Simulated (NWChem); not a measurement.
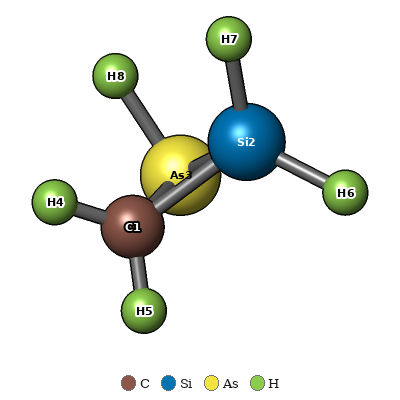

The molecule: CH₅AsSi, SMILES C1[SiH2][AsH]1.

Unscaled harmonic wavenumbers and double-harmonic intensities, PBE/def2-SVP (dispersion D3(BJ)) in NWChem, at a geometry relaxed at this level, isolated molecule. Lorentzian lines of 24 cm⁻¹ full width. Close modes add up in the curve.

Which lines are the most intense, and is the structure a minimum?

The most intense lines lie at 894.4 cm⁻¹ (100.4 km/mol), 2109.7 cm⁻¹ (81.4 km/mol) and 2213.1 cm⁻¹ (80.3 km/mol). It has no imaginary mode, so it is a minimum.

```tsv
cm⁻¹	km/mol
359.5	4.4
386.1	3.6
440.7	1.8
465.1	2.1
576.1	41.6
598.8	16.8
645.5	1.0
737.8	12.7
798.2	37.8
862.3	4.1
894.4	100.4
910.2	3.3
1312.6	1.9
2109.7	81.4
2185.4	63.0
2213.1	80.3
3060.5	0.2
3156.5	0.6
```

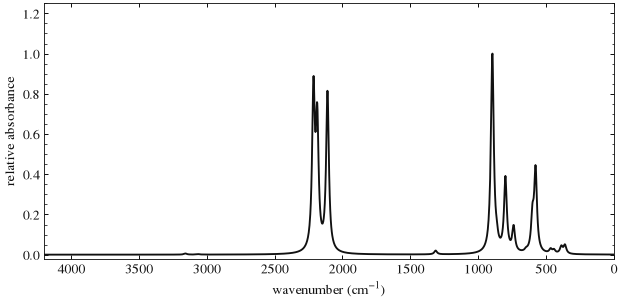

Known limits of this run: double-zeta basis.

Cost: the NWChem run behind this (8 atoms in its input) needed 4.7 min of wall time on one thread of Intel Xeon Platinum 8488C (Sapphire Rapids). Command: `nwchem ch5assi.nw > ch5assi.out`. The host was shared, so the time is rough.
